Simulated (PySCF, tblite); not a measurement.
# CH4: deprotonation

What do calculations give for the deprotonation of CH4 (`C`)?

Programs: tblite 0.8.0 and PySCF 2.14.0, with routines of our own; each step states its level. All values are computed. Atoms count from 0.

### Step 1. The starting structure

5 atoms, charge 0, multiplicity 1; geometry from: start built from the parent or by distance geometry.

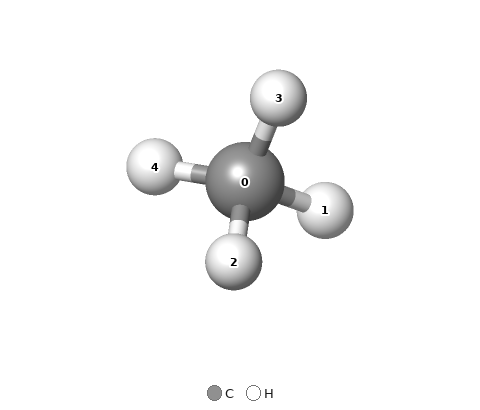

The starting geometry (carbon grey, hydrogen white).

### Step 2. Optimising the geometry with GFN2-xTB

Job settings and geometry (Å):

```
{"job": {"kind": "relax", "xc": "GFN2-xTB", "basis": "xTB"}, "charge": 0, "multiplicity": 1}
C      0.028700    -0.028000    -0.004300
H     -0.756600    -0.259700    -0.789600
H      0.144400     1.078000    -0.011500
H     -0.396300    -0.328500     0.960200
H      0.996900    -0.456100    -0.189100
```

On the command line:

```sh
$ OMP_NUM_THREADS=1 python redox_run.py task.json out
```

The driver reads the jobs from task.json and runs them one after another.

Standard output:

```text
step      E/eV     max force
  0    -113.52346    1.871
  1    -113.58460    0.710
  2    -113.60033    0.487
  3    -113.60756    0.245
  4    -113.61066    0.176
  5    -113.61283    0.133
  6    -113.61333    0.053
  7    -113.61340    0.027
  8    -113.61344    0.021
  9    -113.61347    0.018
 10    -113.61348    0.008
```

Relaxation path:

```
step  energy from step 0 (eV)  largest force (eV/Å)
   0                   0.0000                1.8706
   1                  -0.0611                0.7096
   2                  -0.0769                0.4867
   3                  -0.0841                0.2453
   4                  -0.0872                0.1763
   5                  -0.0894                0.1331
   6                  -0.0899                0.0525
   7                  -0.0899                0.0274
   8                  -0.0900                0.0212
   9                  -0.0900                0.0179
  10                  -0.0900                0.0077
```

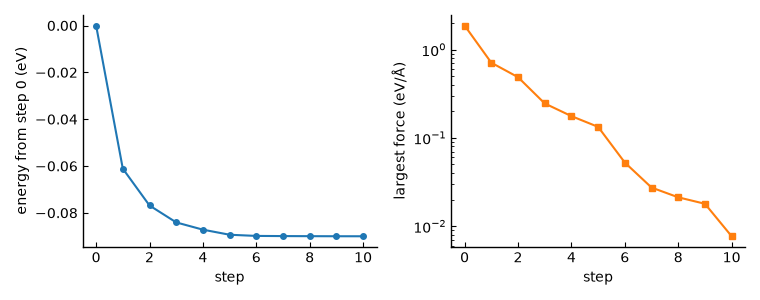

Energy and largest force along the relaxation.

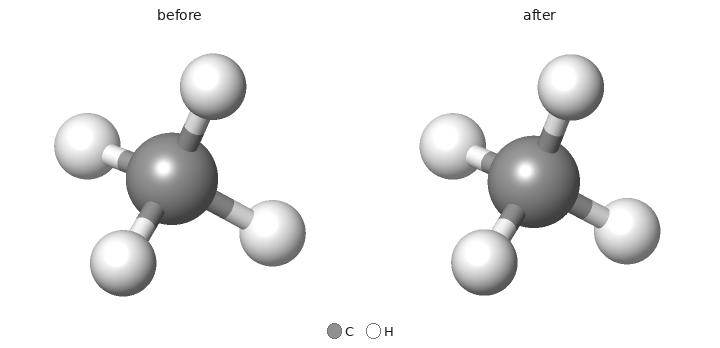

The geometry before (left) and after (right).

Close pairs (by a distance rule), those that changed most:

```
 bond  before (Å)  after (Å)  change (Å)
C0–H1       1.134      1.082      -0.052
C0–H2       1.112      1.082      -0.030
C0–H3       1.096      1.082      -0.014
C0–H4       1.075      1.082      +0.008
```

The end geometry stands in the next job.

### Step 3. Harmonic vibrations with GFN2-xTB

Job settings and geometry (Å):

```
{"job": {"kind": "ir", "xc": "GFN2-xTB", "basis": "xTB"}, "charge": 0, "multiplicity": 1}
C      0.003381     0.001158    -0.006912
H     -0.701273    -0.271498    -0.781603
H      0.133761     1.075435     0.000357
H     -0.373902    -0.323046     0.954272
H      0.955278    -0.476344    -0.200485
```

Standard output:

```text
mode    cm-1     km/mol
  1    1385.8     14.93
  2    1386.0     14.97
  3    1386.1     14.94
  4    1557.3      0.00
  5    1557.4      0.00
  6    3089.6      0.15
  7    3102.4     29.47
  8    3103.6     29.54
  9    3104.3     29.56
ZPE 117.668  H(298)-E 127.666  G(298)-E 72.229 kJ/mol  S 185.94 J/(mol K)
```

Which atoms move in the most intense modes:

```
cm⁻¹  km/mol                               atoms
1386    14.9  H1 31 %, H2 28 %, H3 19 %, C0 17 %
1386    15.0  H4 29 %, H1 29 %, C0 17 %, H2 13 %
1386    14.9  H3 31 %, H4 28 %, H2 22 %, C0 17 %
3090     0.1  H4 30 %, H3 26 %, H2 22 %, H1 22 %
3102    29.5                    H4 60 %, H3 24 %
3104    29.5           H3 44 %, H2 29 %, H1 15 %
3104    29.6                    H1 54 %, H2 37 %
```

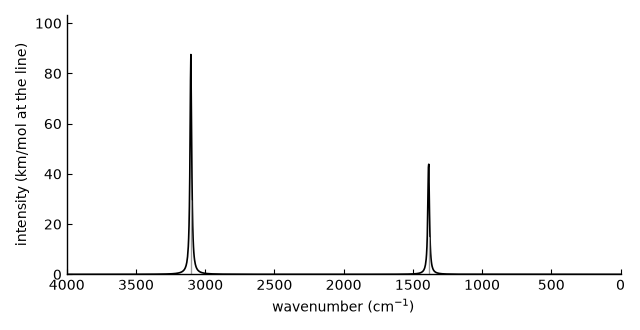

The infrared spectrum from these modes, unscaled. Lines are broadened to a width of 14 cm⁻¹ (Lorentzian).

### Step 4. Relaxing the molecule at PBE0-D3(BJ)/ma-def2-SVP

Job settings and geometry (Å):

```
{"job": {"xc": "PBE0", "basis": "ma-def2-SVP", "d3": "d3bj", "grid": 1, "kind": "geom"}, "charge": 0, "multiplicity": 1}
C      0.003381     0.001158    -0.006912
H     -0.701273    -0.271498    -0.781603
H      0.133761     1.075435     0.000357
H     -0.373902    -0.323046     0.954272
H      0.955278    -0.476344    -0.200485
```

Standard output:

```text
step   0  E = -40.43015041  max force = 0.011017
step   1  E = -40.43080135  max force = 0.000151
step   2  E = -40.43080147  max force = 0.000008
optimisation converged
```

Wall time 1 s (1 thread of Arm Neoverse V1, shared host).

Along the way:

```
step  energy from step 0 (eV)  largest force component (eV/Å)
   0                   0.0000                          0.5665
   1                  -0.0177                          0.0078
   2                  -0.0177                          0.0004
```

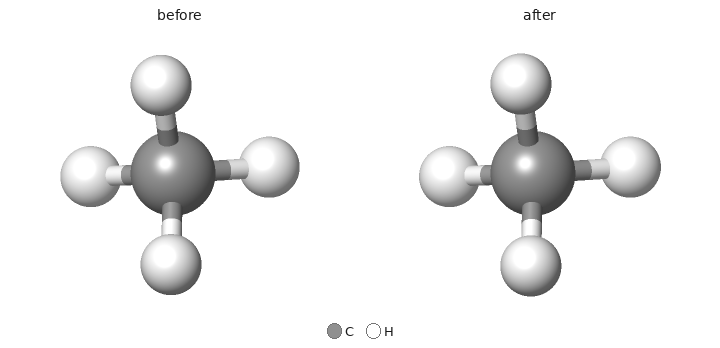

The geometry before (left) and after (right).

Close pairs (by a distance rule), those that changed most:

```
 bond  before (Å)  after (Å)  change (Å)
C0–H1       1.082      1.098      +0.016
C0–H2       1.082      1.098      +0.016
C0–H3       1.082      1.098      +0.016
C0–H4       1.082      1.098      +0.016
```

The next job starts from the end point, and lists it.

```
                         at the end point                value
  point group (found at 0.08 Å tolerance)                   Td
rotational constants (GHz, main isotopes)  156.0, 155.9, 155.9
                        dipole moment (D)                 0.00
```

### Step 5. Harmonic vibrations (CH₄): PBE0-D3(BJ)/ma-def2-SVP

Job settings and geometry (Å):

```
{"job": {"xc": "PBE0", "basis": "ma-def2-SVP", "d3": "d3bj", "grid": 2, "kind": "hessian"}, "charge": 0, "multiplicity": 1}
C      0.003513     0.001205    -0.006854
H     -0.710862    -0.275029    -0.793711
H      0.136229     1.091221     0.000884
H     -0.380316    -0.327736     0.967979
H      0.969169    -0.483649    -0.202464
```

Standard output:

```text
coarse grid: 3568 points
cycle   1  E = -40.4093451874  dE = -2.043e-01  |g| = 2.380e-01  |ddm| = 1.713e+00
cycle   2  E = -40.4069610689  dE =  2.384e-03  |g| = 2.593e-01  |ddm| = 3.932e-01
cycle   3  E = -40.4251143753  dE = -1.815e-02  |g| = 1.514e-03  |ddm| = 1.942e-01
cycle   4  E = -40.4251150814  dE = -7.061e-07  |g| = 1.881e-04  |ddm| = 3.321e-03
final grid: 32696 points
cycle   5  E = -40.4308024838  dE = -5.269e-06  |g| = 4.323e-03  |ddm| = 9.073e-03
cycle   6  E = -40.4308015891  dE =  8.947e-07  |g| = 4.714e-03  |ddm| = 6.736e-03
cycle   7  E = -40.4308074155  dE = -5.826e-06  |g| = 1.520e-05  |ddm| = 3.526e-03
cycle   8  E = -40.4308074155  dE = -5.021e-11  |g| = 5.868e-06  |ddm| = 2.339e-05
converged SCF energy = -40.4308074155

mode    cm-1
  1    1309.4
  2    1309.4
  3    1309.5
  4    1528.5
  5    1528.5
  6    3044.5
  7    3196.8
  8    3196.9
  9    3197.0
ZPE 117.356  H(298)-E 127.380  G(298)-E 71.804 kJ/mol  S 186.40 J/(mol K)
```

It took 3.8 s on 1 thread of Arm Neoverse V1, shared host.

Zero-point energy 117.36 kJ/mol (xTB gave 117.67).

### Step 6. Single point (CH₄): M06-2X/ma-def2-TZVP

Geometry: PBE0-D3(BJ)/ma-def2-SVP.

Job settings and geometry (Å):

```
{"job": {"kind": "sp", "xc": "M06-2X", "basis": "ma-def2-TZVP", "grid": 3}, "charge": 0, "multiplicity": 1}
C      0.003513     0.001205    -0.006854
H     -0.710862    -0.275029    -0.793711
H      0.136229     1.091221     0.000884
H     -0.380316    -0.327736     0.967979
H      0.969169    -0.483649    -0.202464
```

Standard output:

```text
coarse grid: 15072 points
cycle   1  E = -40.4903431936  dE = -1.808e-01  |g| = 1.954e-01  |ddm| = 1.154e+00
cycle   2  E = -40.4938111633  dE = -3.468e-03  |g| = 1.543e-01  |ddm| = 1.856e-01
cycle   3  E = -40.4997067269  dE = -5.896e-03  |g| = 9.738e-03  |ddm| = 8.085e-02
cycle   4  E = -40.4997312666  dE = -2.454e-05  |g| = 4.687e-04  |ddm| = 8.002e-03
cycle   5  E = -40.4997313550  dE = -8.835e-08  |g| = 2.888e-05  |ddm| = 9.970e-04
final grid: 53352 points
cycle   6  E = -40.5000604677  dE = -1.730e-06  |g| = 7.202e-04  |ddm| = 2.830e-03
cycle   7  E = -40.5000605214  dE = -5.374e-08  |g| = 6.116e-04  |ddm| = 7.441e-04
cycle   8  E = -40.5000606092  dE = -8.775e-08  |g| = 3.076e-05  |ddm| = 3.041e-04
cycle   9  E = -40.5000606096  dE = -3.841e-10  |g| = 9.310e-06  |ddm| = 4.596e-05
converged SCF energy = -40.5000606096
```

Run time: 1.6 s. Hardware: 1 thread of Arm Neoverse V1, shared host.

Orbitals, density, ELF and potential are computed afterwards from the orbital file.

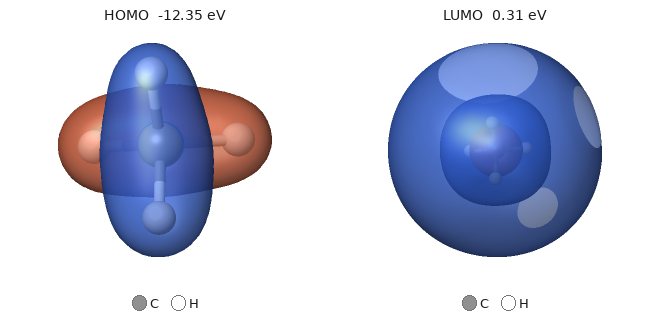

Frontier orbitals at M06-2X/ma-def2-TZVP; each surface holds 70 % of the orbital's density, blue and red mark the sign. The LUMO is diffuse and is cut off by the edge of the grid.

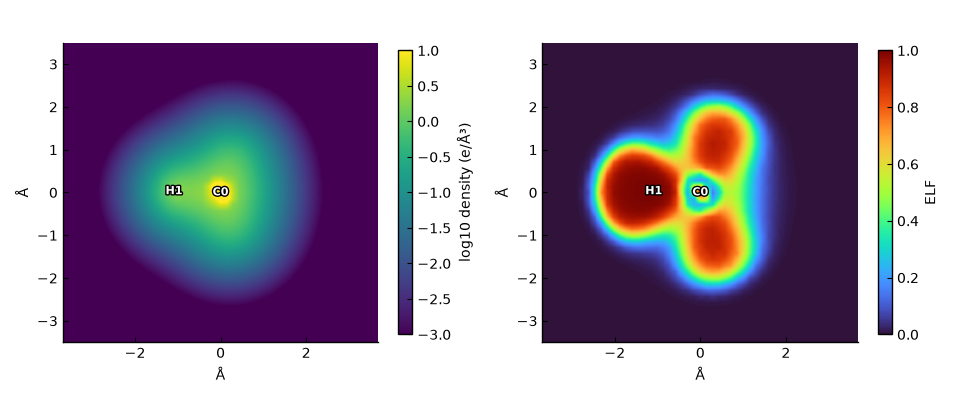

Density (left) and ELF (right) in a plane through or near 2 of the atoms.

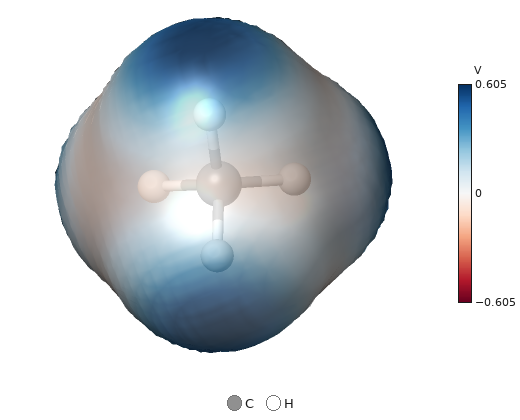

The potential that a unit positive charge feels on the 0.002 e/bohr³ surface, from -0.11 to 0.60 V.

### Step 7. Geometry optimisation at PBE0-D3(BJ)/ma-def2-SVP

This step treats CH₃−, `[CH3-]`.

Job settings and geometry (Å):

```
{"job": {"xc": "PBE0", "basis": "ma-def2-SVP", "d3": "d3bj", "grid": 1, "kind": "geom"}, "charge": -1, "multiplicity": 1}
C     -0.063698    -0.028317    -0.090471
H      0.148986     1.093157     0.011586
H     -0.329520    -0.315235     0.986789
H      0.993295    -0.459018    -0.194068
```

Standard output:

```text
step   0  E = -39.74743075  max force = 0.019793
step   1  E = -39.74928935  max force = 0.010962
step   2  E = -39.74987289  max force = 0.005445
step   3  E = -39.75001067  max force = 0.001601
step   4  E = -39.75002661  max force = 0.000714
step   5  E = -39.75002775  max force = 0.000128
optimisation converged
```

Wall time 1.2 s (1 thread of Arm Neoverse V1, shared host).

Along the way:

```
step  energy from step 0 (eV)  largest force component (eV/Å)
   0                   0.0000                          1.0178
   1                  -0.0506                          0.5637
   2                  -0.0665                          0.2800
   3                  -0.0702                          0.0823
   4                  -0.0706                          0.0367
   5                  -0.0707                          0.0066
```

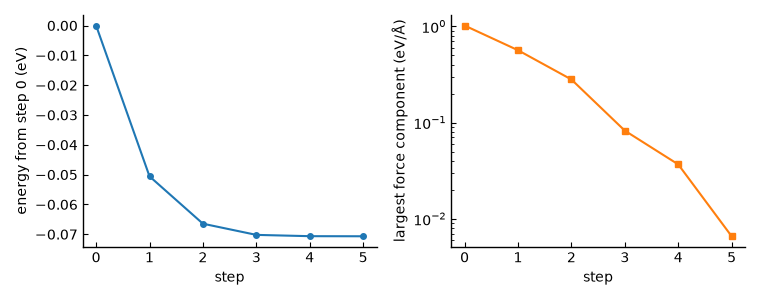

Energy and force, step by step.

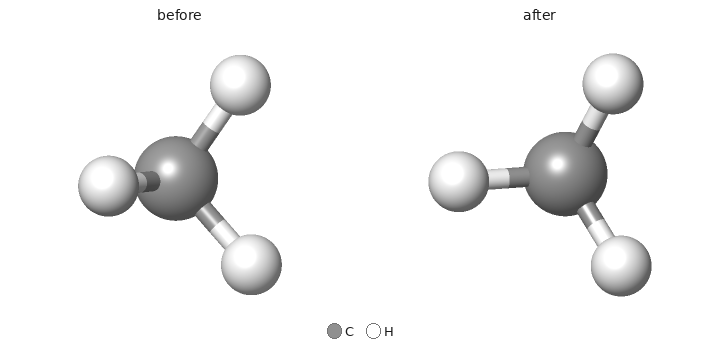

Before and after, at one scale.

Close pairs (by a distance rule), those that changed most:

```
 bond  before (Å)  after (Å)  change (Å)
C0–H3       1.146      1.112      -0.034
C0–H2       1.146      1.112      -0.034
C0–H1       1.146      1.112      -0.034
```

The next job starts from the end point, and lists it.

```
                         at the end point                value
  point group (found at 0.08 Å tolerance)                  C3v
rotational constants (GHz, main isotopes)  252.2, 252.0, 153.5
```

### Step 8. Harmonic vibrations (CH₃−, [CH3-], multiplicity 1): PBE0-D3(BJ)/ma-def2-SVP

Job settings and geometry (Å):

```
{"job": {"xc": "PBE0", "basis": "ma-def2-SVP", "d3": "d3bj", "grid": 2, "kind": "hessian"}, "charge": -1, "multiplicity": 1}
C     -0.081563     0.074719     0.072726
H      0.341733     1.103421     0.073217
H     -0.080628    -0.309966     1.116504
H      0.570250    -0.578483    -0.548171
```

Standard output:

```text
coarse grid: 2952 points
cycle   1  E = -39.6301105384  dE = -1.045e-01  |g| = 5.493e-01  |ddm| = 1.601e+00
cycle   2  E = -39.3333248660  dE =  2.968e-01  |g| = 1.019e+00  |ddm| = 2.997e+00
cycle   3  E = -39.7428559138  dE = -4.095e-01  |g| = 4.099e-02  |ddm| = 2.590e+00
cycle   4  E = -39.7437461242  dE = -8.902e-04  |g| = 8.242e-03  |ddm| = 1.798e-01
cycle   5  E = -39.7437626338  dE = -1.651e-05  |g| = 2.786e-03  |ddm| = 1.096e-02
cycle   6  E = -39.7437649428  dE = -2.309e-06  |g| = 7.793e-04  |ddm| = 4.148e-03
final grid: 27328 points
cycle   7  E = -39.7500095692  dE = -5.223e-06  |g| = 2.324e-03  |ddm| = 1.519e-02
cycle   8  E = -39.7500067692  dE =  2.800e-06  |g| = 3.850e-03  |ddm| = 7.021e-03
cycle   9  E = -39.7500113143  dE = -4.545e-06  |g| = 9.881e-05  |ddm| = 4.103e-03
cycle  10  E = -39.7500113213  dE = -6.980e-09  |g| = 4.384e-05  |ddm| = 5.544e-04
cycle  11  E = -39.7500113224  dE = -1.088e-09  |g| = 7.734e-06  |ddm| = 1.824e-04
cycle  12  E = -39.7500113224  dE = -3.635e-11  |g| = 9.662e-07  |ddm| = 3.430e-05
converged SCF energy = -39.7500113224

mode    cm-1
  1     791.5
  2    1402.6
  3    1403.2
  4    2930.8
  5    3040.9
  6    3042.4
ZPE 75.434  H(298)-E 85.600  G(298)-E 27.813 kJ/mol  S 193.82 J/(mol K)
```

Wall time 2.5 s (1 thread of Arm Neoverse V1, shared host).

Zero-point energy 75.43 kJ/mol (xTB gave 69.79).

### Step 9. Single point (CH₃−, [CH3-], multiplicity 1): M06-2X/ma-def2-TZVP

Geometry: PBE0-D3(BJ)/ma-def2-SVP.

Job settings and geometry (Å):

```
{"job": {"kind": "sp", "xc": "M06-2X", "basis": "ma-def2-TZVP", "grid": 3}, "charge": -1, "multiplicity": 1}
C     -0.081563     0.074719     0.072726
H      0.341733     1.103421     0.073217
H     -0.080628    -0.309966     1.116504
H      0.570250    -0.578483    -0.548171
```

Standard output:

```text
coarse grid: 12600 points
cycle   1  E = -39.7312110906  dE = -1.266e-01  |g| = 4.999e-01  |ddm| = 1.129e+00
cycle   2  E = -39.5873544986  dE =  1.439e-01  |g| = 8.096e-01  |ddm| = 1.858e+00
cycle   3  E = -39.8217360982  dE = -2.344e-01  |g| = 3.990e-02  |ddm| = 1.507e+00
cycle   4  E = -39.8225551832  dE = -8.191e-04  |g| = 7.301e-03  |ddm| = 1.007e-01
cycle   5  E = -39.8225871741  dE = -3.199e-05  |g| = 2.347e-03  |ddm| = 2.972e-02
cycle   6  E = -39.8225914878  dE = -4.314e-06  |g| = 7.298e-04  |ddm| = 9.476e-03
final grid: 43544 points
cycle   7  E = -39.8228766913  dE = -1.986e-06  |g| = 2.101e-03  |ddm| = 4.813e-03
cycle   8  E = -39.8228756909  dE =  1.000e-06  |g| = 2.951e-03  |ddm| = 5.281e-03
cycle   9  E = -39.8228780800  dE = -2.389e-06  |g| = 9.816e-05  |ddm| = 2.598e-03
cycle  10  E = -39.8228780914  dE = -1.143e-08  |g| = 2.944e-05  |ddm| = 5.393e-04
cycle  11  E = -39.8228780924  dE = -9.385e-10  |g| = 6.955e-06  |ddm| = 1.777e-04
converged SCF energy = -39.8228780924
```

Run time: 1 s. Hardware: 1 thread of Arm Neoverse V1, shared host.

### Step 10. Geometry optimisation with GFN2-xTB

This step treats CH₃− (triplet).

Job settings and geometry (Å):

```
{"job": {"kind": "relax", "xc": "GFN2-xTB", "basis": "xTB"}, "charge": -1, "multiplicity": 3}
C     -0.065300     0.068600     0.067400
H      0.331000     1.112100     0.050200
H     -0.063200    -0.317600     1.119700
H      0.567800    -0.563900    -0.568800
```

Standard output:

```text
step      E/eV     max force
  0     -89.49231   17.012
  1     -94.19749    8.795
  2     -96.17826    4.143
  3     -96.96051    2.888
  4     -97.26520    1.374
  5     -97.32679    1.128
  6     -97.35341    0.800
  7     -97.38458    0.987
  8     -97.43576    0.995
  9     -97.44879    0.614
 10     -97.46618    0.556
 11     -97.47543    0.734
 12     -97.49260    0.876
 13     -97.50462    0.663
 14     -97.51733    0.291
 15     -97.52043    0.285
 16     -97.52357    0.274
 17     -97.52908    0.198
 18     -97.53401    0.184
 19     -97.53580    0.072
 20     -97.53677    0.063
 21     -97.53698    0.017
 22     -97.53698    0.009
```

Along the way:

```
step  energy from step 0 (eV)  largest force (eV/Å)
   0                   0.0000               17.0124
   1                  -4.7052                8.7950
   2                  -6.6859                4.1427
   3                  -7.4682                2.8884
   4                  -7.7729                1.3738
   5                  -7.8345                1.1276
   6                  -7.8611                0.8003
   7                  -7.8923                0.9865
   8                  -7.9434                0.9954
   9                  -7.9565                0.6140
  10                  -7.9739                0.5556
  11                  -7.9831                0.7341
  12                  -8.0003                0.8765
  13                  -8.0123                0.6633
  14                  -8.0250                0.2908
  15                  -8.0281                0.2855
  16                  -8.0313                0.2745
  17                  -8.0368                0.1979
  18                  -8.0417                0.1841
  19                  -8.0435                0.0723
  20                  -8.0445                0.0631
  21                  -8.0447                0.0168
  22                  -8.0447                0.0088
```

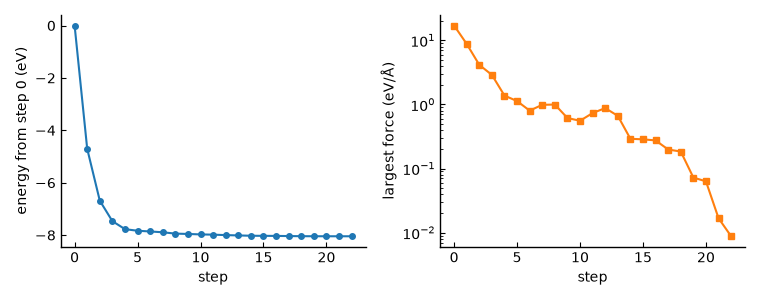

Energy and force, step by step.

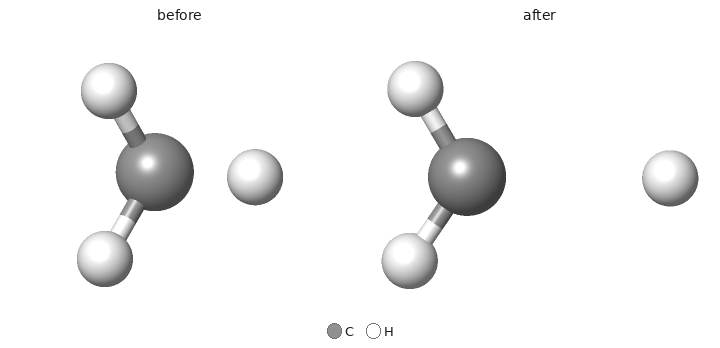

The geometry before (left) and after (right).

Distances of close pairs at the start and the end, largest changes first:

```
 bond  before (Å)  after (Å)  change (Å)
C0–H2       1.121      2.173      +1.052
C0–H1       1.116      1.092      -0.024
C0–H3       1.098      1.091      -0.007
```

The next job starts from the end point, and lists it.

### Step 11. Vibrational analysis with GFN2-xTB

Job settings and geometry (Å):

```
{"job": {"kind": "ir", "xc": "GFN2-xTB", "basis": "xTB"}, "charge": -1, "multiplicity": 3}
C      0.257238     0.178474    -0.053034
H      0.288820     1.248846    -0.266603
H     -0.307697    -0.655019     1.872184
H      0.531899    -0.473064    -0.883979
```

Standard output:

```text
mode    cm-1     km/mol
  1     328.1     44.46
  2     448.9      7.00
  3     695.6    567.16
  4    1243.2    324.76
  5    2815.3    448.30
  6    2889.6    458.78
ZPE 50.368  H(298)-E 62.330  G(298)-E -3.872 kJ/mol  S 222.04 J/(mol K)
```

The strongest bands and the atoms that carry them (share of the mass-weighted mode):

```
cm⁻¹  km/mol                               atoms
 328    44.5           H1 31 %, H3 31 %, H2 30 %
 449     7.0  H1 37 %, H3 34 %, C0 19 %, H2 10 %
 696   567.2                             H2 93 %
1243   324.8           H3 45 %, H1 44 %, C0 10 %
2815   448.3                    H1 56 %, H3 41 %
2890   458.8           H3 52 %, H1 37 %, C0 11 %
```

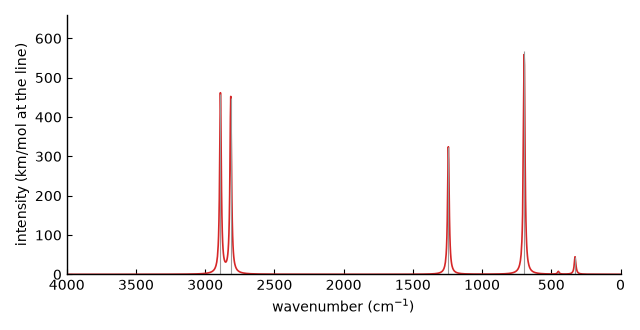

The infrared spectrum from these modes, unscaled. Lines are broadened to a width of 14 cm⁻¹ (Lorentzian).

[end of part 1 of 2]
